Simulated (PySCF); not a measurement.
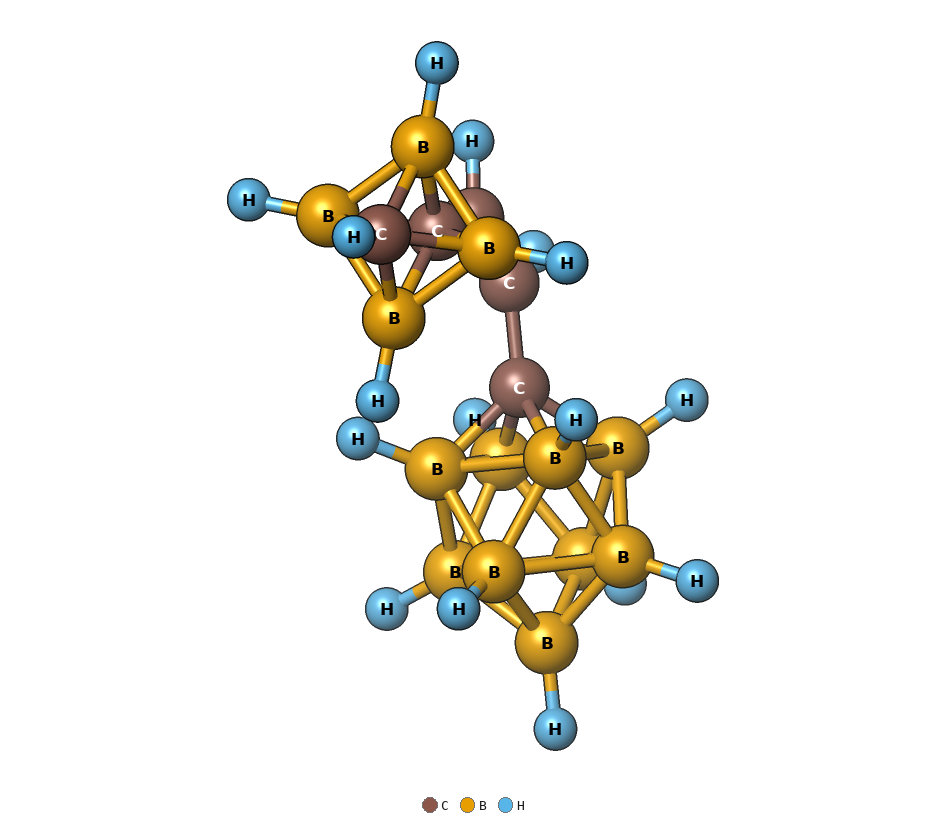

The species has charge −1 and is a spin singlet. The computed structure is the end point of a GFN2-xTB optimisation. No frequency run is at hand to confirm it as a minimum. Method: CAM-B3LYP/def2-SVP, gas phase (PySCF 2.14.0).

What does the calculation give?

The species is C₅H₁₆B₁₃⁻.
- HOMO energy (Kohn–Sham orbital): −4.47 eV
- mean static polarisability: 200.0 bohr³

The geometry is semi-empirical. Around B such bond lengths and angles can be off by a tenth of an ångström or more and by several degrees, and values that hang on the shape move with them.

Cost: the TDDFT CAM-B3LYP/def2-SVP run behind this (34 atoms in its input) took 3.6 min of wall time on one thread of Arm Neoverse N1, with a peak memory of 0.66 GiB. The host was shared, so the time is rough.
